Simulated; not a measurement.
Run report: SrFe2As2, single-point calculation

SrFe2As2 (I4/mmm, 5 atoms in the cell), computed with DFT, PBE, plane waves, PAW.

The structure was built on a prototype by a generator; it need not be a known phase. The run did not end well. Figures and captions count atoms from 1; the log counts them from 0 in places.

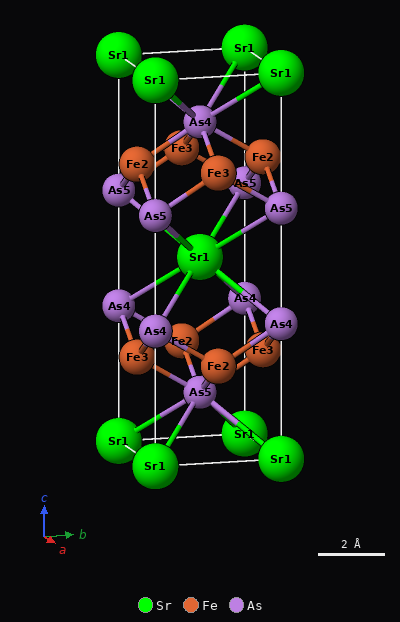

**Figure 1.** The structure (ball-and-stick view of the cell 2 times as large as that of the calculation, set on its symmetry axes, seen slightly off an axis; atoms are numbered from 1 in the order of the input). An atom can appear more than once, as a periodic image.

Input file:
```yaml
crystal:
  lattice:
    - [-1.992831303654, 1.992831303654, 5.993293350862]
    - [1.992831303654, -1.992831303654, 5.993293350862]
    - [1.992831303654, 1.992831303654, -5.993293350862]
  atoms:
    - { symbol: Sr, position: [2.261570097545e-19, 2.261570097545e-19, 4.225366819709e-34] }
    - { symbol: Fe, position: [0.75, 0.25, 0.5], spin: 2.5 }
    - { symbol: Fe, position: [0.25, 0.75, 0.5], spin: 2.5 }
    - { symbol: As, position: [0.3504081083381, 0.3504081083381, 3.035124614393e-34] }
    - { symbol: As, position: [0.6495918916619, 0.6495918916619, 3.765119635726e-34] }
basis:
  ecutwfc: 420
  ecutrho_ratio: 4
kpoints:
  mp_grid: { grid: [12, 12, 12] }
hamiltonian:
  xc: pbe
scf:
  occupations: { method: gaussian, width: 0.05 }
output:
  forces: true
  stress: true
magnetization:
  spin_polarized: true
```

Launched with:
```bash
dft run input.yaml --threads 4 --pin off --max-ram 8192MiB --backend cpu --events-out ev --progress --plain --runs-dir out
```

Output:
```
basis.fft_grid_basis auto: the FFT boxes are laid along the combinations [[1, 0, 1], [0, 1, 1], [0, 0, 1]] of the cell's own vectors, 3.986, 3.986 and 6.623 Å long. The dense box has 27×27×45 points. Along the cell's own vectors, as sized, it would have 45×45×45, 2.78 times as many. Of the 16 symmetry operations that the crystal satisfies within crystal.symmetry.tolerance (time reversal apart; of a slab, those that keep its plane) the dense box along the cell's own vectors carries 16, and the one as laid loses 12 of those. basis.fft_grid_basis: typed keeps the cell's own vectors: state it where this run's energies or levels are differenced outside the engine with another run's, or held beside a run that keeps those vectors.
Engine: dft, aarch64-unknown-linux-gnu
Pseudopotentials: kind: paw
Pseudopotential: Sr, paw, valence charge 10, recommended cutoff 420 eV (normal), Sr.paw
Pseudopotential: Fe, paw, valence charge 16, recommended cutoff 420 eV (normal), Fe.paw
Pseudopotential: As, paw, valence charge 15, recommended cutoff 420 eV (normal), As.paw
Functional definition: PBE
  parameter kappa = 0.804
  parameter beta = 0.06672455060314922
  exchange = pbe_x(kappa = kappa, mu = beta*pi^2/3)
  correlation = pbe_c(beta = beta)
Crystal: 5 atoms, lattice volume = 95.206 Å³
Basis set: ecut = 420 eV, 1873 PW (Γ), FFT grids on a1+a3, a2+a3, a3, exchange–correlation on 54×54×90 points (8 copies of the dense FFT grid, shifted against one another)
Bands: 47, of which v1, the nominal top of the filled ones, is band 36 counted from 1 (35 counted from 0)
Symmetry: 16 space group operations
Space group: I4/mmm (ITA 139), of the structure as read, at distance tolerance 4.6e-5 Å
Magnetic group: BNS 139.531 (UNI 1191), of the structure as read, at distance tolerance 4.6e-5 Å
k-points: 163 of 1728
Non-local potential: Sr, projectors of the file, l = 0: 3, l = 1: 2, l = 2: 2
Non-local potential: Fe, projectors of the file, l = 0: 3, l = 1: 2, l = 2: 3, l = 3: 1
Non-local potential: As, projectors of the file, l = 0: 2, l = 1: 2, l = 2: 3, l = 3: 1
PAW form: soft (Blöchl's): semilocal exchange-correlation on the pseudo side does not see the compensation charge
PAW one-centre angular grid: Sr, 110 points (default); XC on 64 Gauss nodes
PAW one-centre angular grid: Fe, 590 points (default); XC on 64 Gauss nodes
PAW one-centre angular grid: As, 590 points (default); XC on 64 Gauss nodes
Initial density: superposition of atomic densities (chi_scale 0.1, normalization cell, long waves kept (reshape's long-wave potential 0.02 eV rms))
Starting moments: Σ|m| = 5 μB on 2 of 5 sites
Initial wavefunctions: pseudopotential atomic-orbital guess
Functional: x = pbe(κ = 0.804, μ = 0.2195149727645171), c = pbe(β = 0.06672455060314922)
SCF iter   1: F=—  HF=-22218.044236 eV  |F-HF|=—  |Δ(HF+E_count)|=         —  Δρ=2.43e-2 (↑2.43e-2 ↓2.20e-2)  dr2=2.33e0  dr2_m=8.52e-2  M=4.175 μB ∫|m|=4.531 μB  β_m=0.30  ethr=3.10e-3  ⟨swp⟩=7.4  Hψ=65507  notcnv=0  defer=16
Mixer restart at iter 1: flushing history
preconditioner: auto → Kerker (q_TF=auto, 2.604 Å⁻¹)  [metal: Δε(μ)=0.003 eV  Ē_g=9.579 eV  σ=0.050 eV  W_gap=0.03  n_scr=32 (ndim 8)  ℏωp=22.2 eV  f_vac=0.000  D(μ)=6.05/eV (n_scr^D=62)]
spin=Collinear: Kerker preconditioning applied to the charge; magnetization (m = ρ↑ − ρ↓) channel mixes plain (no charge-response kernel on spin).
SCF iter   2: F=—  HF=-22218.277721 eV  |F-HF|=—  |Δ(HF+E_count)|=   2.33e-1  Δρ=2.66e-2 (↑2.16e-2 ↓2.66e-2)  dr2=1.38e0  dr2_m=3.02e-1  M=3.666 μB ∫|m|=4.092 μB  β_m=0.65  ethr=3.10e-3  ⟨swp⟩=2.0  Hψ=19628  notcnv=0  defer=1300
SCF iter   3: F=—  HF=-22219.407393 eV  |F-HF|=—  |Δ(HF+E_count)|=    1.13e0  Δρ=3.49e-2 (↑2.39e-2 ↓3.49e-2)  dr2=7.90e-1  dr2_m=6.82e-1  M=2.896 μB ∫|m|=3.381 μB  β_m=0.28  ethr=1.92e-3  ⟨swp⟩=2.6  Hψ=21948  notcnv=0  defer=1431
SCF iter   4: F=—  HF=-22219.932044 eV  |F-HF|=—  |Δ(HF+E_count)|=         —  Δρ=7.51e-2 (↑6.60e-2 ↓7.51e-2)  dr2=7.24e-1  dr2_m=4.23e0  M=1.066 μB ∫|m|=1.591 μB  β_m=0.82  ethr=1.10e-3  ⟨swp⟩=2.0  Hψ=19387  notcnv=0  defer=1358
Mixer restart at iter 4: flushing history
SCF iter   5: F=—  HF=-22220.225551 eV  |F-HF|=—  |Δ(HF+E_count)|=   2.94e-1  Δρ=3.59e-2 (↑3.59e-2 ↓3.42e-2)  dr2=3.22e-1  dr2_m=1.04e0  M=0.458 μB ∫|m|=0.806 μB  β_m=0.91  ethr=1.01e-3  ⟨swp⟩=3.0  Hψ=26001  notcnv=0  defer=1474
SCF iter   6: F=—  HF=-22220.233876 eV  |F-HF|=—  |Δ(HF+E_count)|=   8.32e-3  Δρ=1.36e-2 (↑1.36e-2 ↓1.11e-2)  dr2=5.56e-1  dr2_m=5.90e-3  M=0.047 μB ∫|m|=0.103 μB  β_m=0.73  ethr=4.47e-4  ⟨swp⟩=3.1  Hψ=32708  notcnv=0  defer=1714
SCF iter   7: F=—  HF=-22220.058548 eV  |F-HF|=—  |Δ(HF+E_count)|=   1.75e-1  Δρ=7.07e-3 (↑5.60e-3 ↓7.07e-3)  dr2=1.00e-1  dr2_m=4.85e-3  M=0.050 μB ∫|m|=0.099 μB  β_m=0.72  ethr=4.47e-4  ⟨swp⟩=3.0  Hψ=30355  notcnv=0  defer=1703
SCF iter   8: F=—  HF=-22220.094798 eV  |F-HF|=—  |Δ(HF+E_count)|=   3.62e-2  Δρ=4.49e-3 (↑4.49e-3 ↓2.26e-3)  dr2=3.62e-2  dr2_m=1.40e-3  M=0.058 μB ∫|m|=0.090 μB  β_m=0.85  ethr=1.39e-4  ⟨swp⟩=2.2  Hψ=22060  notcnv=0  defer=1695
SCF iter   9: F=—  HF=-22220.097918 eV  |F-HF|=—  |Δ(HF+E_count)|=   3.12e-3  Δρ=2.15e-3 (↑2.15e-3 ↓1.09e-3)  dr2=8.81e-3  dr2_m=2.95e-4  M=0.031 μB ∫|m|=0.046 μB  β_m=0.78  ethr=5.03e-5  ⟨swp⟩=2.0  Hψ=25998  notcnv=0  defer=1695
SCF iter  10: F=—  HF=-22220.096685 eV  |F-HF|=—  |Δ(HF+E_count)|=   1.23e-3  Δρ=5.04e-4 (↑5.04e-4 ↓4.67e-4)  dr2=5.97e-4  dr2_m=2.67e-5  M=0.009 μB ∫|m|=0.014 μB  β_m=0.89  ethr=1.22e-5  ⟨swp⟩=2.4  Hψ=26901  notcnv=0  defer=1695
SCF iter  11: F=—  HF=-22220.096657 eV  |F-HF|=—  |Δ(HF+E_count)|=   2.83e-5  Δρ=4.18e-4 (↑1.09e-4 ↓4.18e-4)  dr2=1.84e-4  dr2_m=4.79e-5  M=0.009 μB ∫|m|=0.012 μB  β_m=0.95  ethr=8.29e-7  ⟨swp⟩=2.1  Hψ=22139  notcnv=0  defer=1695
SCF iter  12: F=—  HF=-22220.096655 eV  |F-HF|=—  |Δ(HF+E_count)|=   2.40e-6  Δρ=9.13e-5 (↑8.18e-5 ↓9.13e-5)  dr2=7.97e-6  dr2_m=5.75e-6  M=0.003 μB ∫|m|=0.003 μB  β_m=0.97  ethr=2.55e-7  ⟨swp⟩=1.8  Hψ=17149  notcnv=0  defer=1695
SCF iter  13: F=—  HF=-22220.096657 eV  |F-HF|=—  |Δ(HF+E_count)|=   2.26e-6  Δρ=2.52e-5 (↑1.75e-5 ↓2.52e-5)  dr2=1.92e-6  dr2_m=1.63e-8  M=-0.000 μB ∫|m|=0.000 μB  β_m=0.99  ethr=1.11e-8  ⟨swp⟩=2.0  Hψ=20817  notcnv=0  defer=1695
SCF iter  14: F=—  HF=-22220.096657 eV  |F-HF|=—  |Δ(HF+E_count)|=   6.18e-8  Δρ=3.94e-6 (↑3.94e-6 ↓2.78e-6)  dr2=5.80e-8  dr2_m=1.20e-9  M=0.000 μB ∫|m|=0.000 μB  β_m=0.99  ethr=2.66e-9  ⟨swp⟩=1.9  Hψ=16753  notcnv=0  defer=1695
SCF iter  15: F=—  HF=-22220.096657 eV  |F-HF|=—  |Δ(HF+E_count)|=   2.32e-9  Δρ=2.08e-6 (↑1.95e-6 ↓2.08e-6)  dr2=1.42e-8  dr2_m=4.07e-11  M=-0.000 μB ∫|m|=0.000 μB  β_m=0.95  ethr=8.05e-11  ⟨swp⟩=2.0  Hψ=24446  notcnv=0  defer=1695
SCF iter  16: F=-22220.096657 eV  HF=-22220.096657 eV  |F-HF|=2.04e-9  |Δ(HF+E_count)|=  3.38e-10  Δρ=7.96e-7 (↑7.68e-7 ↓7.96e-7)  dr2=2.59e-9  dr2_m=1.49e-12  M=-0.000 μB ∫|m|=0.000 μB  ethr=1.97e-11  ⟨swp⟩=1.9  Hψ=43757  notcnv=0
SCF 1 converged in 16 iterations: F = -22220.096657 eV  dr2 = 2.59e-9
  greatest PAW one-centre occupation: 1.000 electrons in one spin orbital (limit 2), on the Fe atom at site 2 (counted from 0), in its partial waves of l = 1
Symmetry: 8 space group operations
k-points: 163 of 1728 (time reversal used)
Initial density: read from a saved state, or passed on in memory by an earlier SCF of this step, an earlier step, the calling program or the single point that the run made first
Starting moments: Σ|m| = 5 μB on 2 of 5 sites; this step starts from the density that it was given
Initial wavefunctions: those read from a saved state, or passed on in memory by an earlier step or the calling program
iter 1 solved again at ethr=3.61e-12 eV; its pass at ethr=1.39e-6 eV (dr2=2.60e-9 eV) is discarded
SCF iter   1: F=—  HF=-22220.096657 eV  |F-HF|=—  |Δ(HF+E_count)|=         —  Δρ=7.96e-7 (↑7.68e-7 ↓7.96e-7)  dr2=2.60e-9  dr2_m=1.48e-12  M=-0.000 μB ∫|m|=0.000 μB  ethr=3.61e-12  ⟨swp⟩=1.0  Hψ=69769  notcnv=0
preconditioner: auto → Kerker (q_TF=auto, 2.604 Å⁻¹)  [metal: Δε(μ)=0.010 eV  Ē_g=9.487 eV  σ=0.050 eV  W_gap=0.11  n_scr=32 (ndim 8)  ℏωp=22.2 eV  f_vac=0.004  D(μ)=3.15/eV (n_scr^D=24)]
spin=Collinear: Kerker preconditioning applied to the charge; magnetization (m = ρ↑ − ρ↓) channel mixes plain (no charge-response kernel on spin).
```

Outcome:

| quantity | value |
| --- | --- |
| outcome | stopped at the time limit |
| space group (tolerance 0.01 Å) | I4/mmm (139) |
| hardware | 4 threads of Arm Neoverse V1, 24 GiB of memory available, shared host |
| wall time | 77 s (CPU time 5 min) |
| peak memory | 2.2 GiB |

Diagnosis:

Settings chosen away from the usual ones: kpoints.mp_grid.grid = [12, 12, 12]. The run was cut off by its time limit, so the output is incomplete.
